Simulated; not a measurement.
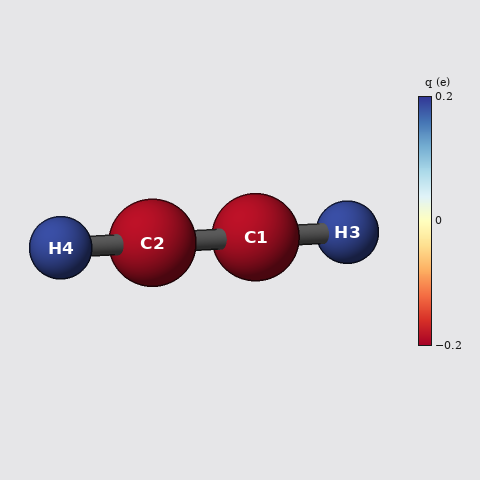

Atoms are coloured by their Mulliken charges. Computed geometry: PBE0-D4/def2-TZVP optimisation. No frequency run is at hand to confirm it as a minimum. Properties computed with RKS PBE0-D4/def2-TZVP.

List the Mulliken charges.

```json
{"atom": "C1", "value (e)": "−0.19"}
{"atom": "C2", "value (e)": "−0.19"}
{"atom": "H3", "value (e)": "0.19"}
{"atom": "H4", "value (e)": "0.19"}
```

Mulliken values depend strongly on the basis set and can even reverse the polarity of a bond.

Cost: the PBE0-D4/def2-TZVP relaxation behind this (4 atoms in its input) took 2.2 s on 2 threads of Arm Neoverse V1. The host was shared, so the time is rough. The program was a development build.
